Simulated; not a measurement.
# r2SCAN0/STO-3G run of CH2N2 (cyanamide)

What is the electronic atomisation energy of CH2N2 (cyanamide) at r2SCAN0/STO-3G? 

The results are computed with an electronic-structure code.

41 further runs of the same task are left out: 1 that didn't finish, 40 set aside as unsound or not needed.

## (1) Starting point

The species is CH2N2 (5 atoms), meant as a singlet with charge 0. As SMILES, `N#CN`. Geometry: relaxed at PBE0-D4/def2-TZVP.

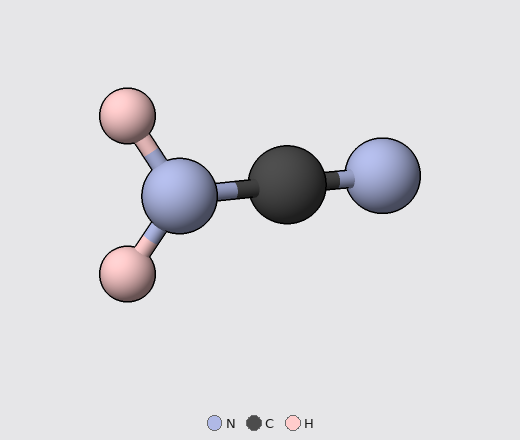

The structure, seen from a chosen angle (nitrogen light blue, carbon dark grey, hydrogen pink).

## (2) The energy at r2SCAN0/STO-3G

Contents of input.yaml:

```yaml
crystal:
  periodic: [false, false, false]
  atoms:
    - {symbol: "N", position_ang: [0.447810, -1.270520, 1.345510]}
    - {symbol: C, position_ang: [0.216740, -0.523780, 0.496350]}
    - {symbol: N, position_ang: [-0.007960, 0.313840, -0.518670]}
    - {symbol: H, position_ang: [-0.900000, 0.205110, -0.976640]}
    - {symbol: H, position_ang: [0.243420, 1.275350, -0.346570]}
basis:
  gaussian:
    orbitals: STO-3G
hamiltonian:
  xc: {name: r2SCAN0}
accuracy: high
```

On the command line:

```bash
dft run input.yaml --threads 1 --pin off --max-ram 3480MiB --events-out events.jsonl --progress --plain --runs-dir runs
```

The log of the run:

```text
Warning: RAYON_NUM_THREADS=1 ignored (pool sized by the plan → 1); use --threads N
Functional definition: r2SCAN0
  name "r2SCAN0"
  parameter a = 0.25
  parameter k0 = 0.174
  parameter k1 = 0.065
  parameter a1 = 4.9479
  exchange = (1 - a)*r2scan_x(k0 = k0, k1 = k1, a1 = a1) + a*exact_x
  correlation = r2scan_c
298 factors; integrals over basis functions are off by at most 1.6e-8 eV
mean field evaluation 1: about -3990.1342 eV, gradient 3.3e1 eV
mean field evaluation 2: about -3980.5381 eV, gradient 6.9e1 eV
mean field evaluation 4: about -3993.2380 eV, gradient 1.0e0 eV
mean field evaluation 8: about -3993.2060 eV, gradient 2.7e-3 eV
mean field evaluation 16: about -3993.2060 eV, gradient 7.0e-8 eV
mean field -3993.20603943 eV, -146.7476152569 hartree, gradient 7.0e-8 eV, S^2 0.000000; 0 other end points of the search recorded, 0 dependent functions left out
reference -3993.20603967 eV, -146.7476152654 hartree; 11, 11 occupied and 6, 6 virtual orbitals, 298 factors
Total energy: -3993.20603967 eV, -146.7476152654 hartree
```

It took 2 s on 1 thread of Arm Neoverse V1, shared host; peak memory 0.13 GiB.

## (3) The C atom, same level

Contents of in.yaml:

```yaml
crystal:
  periodic: [false, false, false]
  atoms:
    - symbol: C
      position_ang: [0.000000, 0.000000, 0.000000]
basis:
  gaussian:
    orbitals: STO-3G
magnetization:
  spin_polarized: true
  initial_magnetization: 2
hamiltonian:
  xc: {name: r2SCAN0}
accuracy: high
```

Run the same way, it converges to -37.33469 Eh (log not shown).

## (4) The H atom, same level

Contents of input.yaml:

```yaml
crystal:
  periodic: [false, false, false]
  atoms:
    - symbol: H
      position_ang: [0.000000, 0.000000, 0.000000]
basis:
  gaussian:
    orbitals: STO-3G
magnetization:
  spin_polarized: true
  initial_magnetization: 1
hamiltonian:
  xc: {name: r2SCAN0}
accuracy: high
```

Run the same way, it converges to -0.46649 Eh (log not shown).

## (5) The N atom at the same level

Contents of in.yaml:

```yaml
crystal:
  periodic: [false, false, false]
  atoms:
    - {symbol: "N", position_ang: [0.000000, 0.000000, 0.000000]}
basis:
  gaussian: {orbitals: STO-3G}
magnetization: {spin_polarized: true, initial_magnetization: 3}
hamiltonian: {xc: {name: r2SCAN0}}
accuracy: high
```

Run the same way, it converges to -53.88331 Eh (log not shown).

## (6) Results

Level: r2SCAN0/STO-3G.

```
                     quantity          value
       molecule: total energy  -146.74762 Eh
         C atom: total energy   -37.33469 Eh
                 C atom: ⟨S²⟩          2.000
         H atom: total energy    -0.46649 Eh
                 H atom: ⟨S²⟩          0.750
         N atom: total energy   -53.88331 Eh
                 N atom: ⟨S²⟩          3.750
electronic atomisation energy      19.410 eV
```

What this shows: Taking the molecule apart into free atoms costs 19.41 eV (1873 kJ/mol), before zero-point energy and without spin-orbit coupling. In a minimal basis such a difference can be off by several eV, whatever the method.
